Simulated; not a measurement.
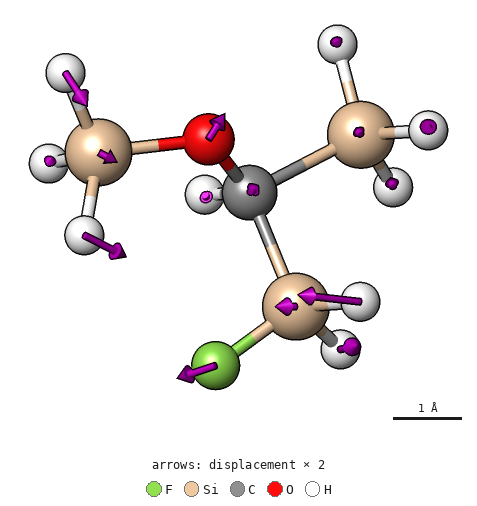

A relaxation of CH$_{9}$FOSi$_{3}$. The starting structure is drawn; purple arrows show the displacements, 2 times their true length. The two geometries are superimposed by the best rigid fit.

Style: ball-and-stick. Shown at a tilt.

The run was meant to prepare an end point of a later path (hydrogen shift) calculation, from a guessed geometry; whether the relaxed structure still is that end point isn't judged here.

Method: UKS PBE-D4/STO-3G.

Input
```yaml
crystal:
  periodic: [false, false, false]
  atoms:
    - { symbol: F, position_ang: [-1.9343, -1.0145, -1.4193] }
    - { symbol: Si, position_ang: [-0.4153, -1.2387, -1.2215] }
    - { symbol: C, position_ang: [0.2202, 0.1793, -0.147] }
    - { symbol: Si, position_ang: [2.1961, -0.1884, -0.227] }
    - { symbol: O, position_ang: [-0.2504, 0.2994, 1.2009] }
    - { symbol: Si, position_ang: [-1.6613, 1.1672, 1.5073] }
    - { symbol: H, position_ang: [-0.2173, -2.5612, -0.569] }
    - { symbol: H, position_ang: [0.2574, -1.2277, -2.5741] }
    - { symbol: H, position_ang: [0.1206, 1.1445, -0.6255] }
    - { symbol: H, position_ang: [2.8769, 0.8467, 0.543] }
    - { symbol: H, position_ang: [2.4371, -1.5224, 0.3922] }
    - { symbol: H, position_ang: [2.6247, -0.153, -1.6123] }
    - { symbol: H, position_ang: [-2.8682, 0.315, 1.1701] }
    - { symbol: H, position_ang: [-1.7004, 2.3748, 0.6712] }
    - { symbol: H, position_ang: [-1.7077, 1.5282, 2.9405] }
magnetization:
  spin_polarized: true
basis:
  gaussian: { orbitals: STO-3G }
hamiltonian:
  xc: pbe
  dispersion: d4
relax:
  f_tol: 0.02
  max_steps: 50
```

Command:
```bash
dft run input.yaml --threads 1 --pin off --max-ram 2048MiB --backend cpu --events-out ev --progress --plain --runs-dir out
```

**Describe the change and its energy.**

H7 moves most after the best rigid fit: 0.56 Å. By element the largest moves are H 0.56 Å, F 0.36 Å, O 0.25 Å, Si 0.20 Å, C 0.13 Å. Some distances before and after: F1–Si2 1.548 → 1.658 Å, C3–Si4 2.011 → 1.911 Å, C3–O5 1.433 → 1.493 Å, O5–Si6 1.685 → 1.740 Å. Among the angles between lasting bonds that change: Si2–C3–Si4 99.8° → 110.1°, C3–O5–Si6 119.3° → 109.8°, Si4–C3–O5 112.0° → 105.8°. After 12 geometry steps the energy has fallen by 74.9 kJ/mol. Largest force component: 4.7 eV/Å at the start, 0.0076 eV/Å at the end.

Limits of the set-up: STO-3G is a minimal basis, so the numbers are rough.

Time and hardware: the PBE-D4/STO-3G relaxation behind this (15 atoms in its input) took 65 s on one thread of Intel Xeon Platinum 8488C (Sapphire Rapids), with a peak memory of 0.21 GiB. The host was shared, and the program was a development build.
